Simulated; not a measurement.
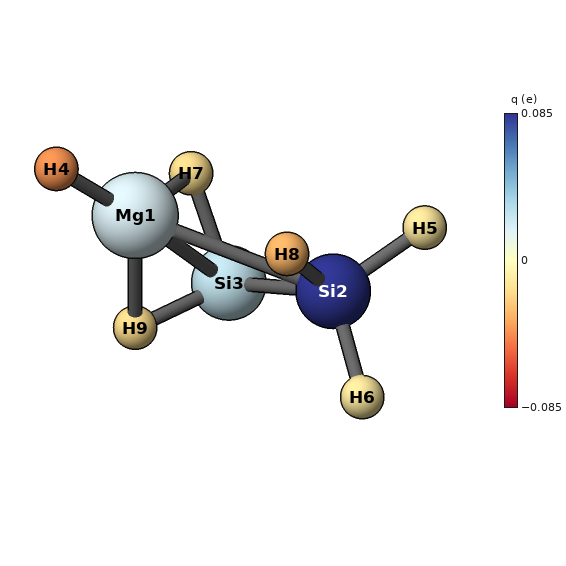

Atoms are coloured by their Mulliken charges. The geometry was computed by an optimisation with PBE-D4/def2-SVP. No frequency run is at hand to confirm it as a minimum. Method: RKS PBE-D4/def2-SVP.

Give the Mulliken charges atom by atom.

```csv
atom,value (e)
Mg1,0.02
Si2,0.08
Si3,0.03
H4,−0.04
H5,−0.01
H6,−0.01
H7,−0.02
H8,−0.03
H9,−0.02
```

Mulliken values depend strongly on the basis set and can even reverse the polarity of a bond.

Timing: the run behind this (9 atoms in its input) needed 40 s on 2 threads of Intel Xeon Platinum 8223CL. The host was shared, so the time is rough. The program was a development build.
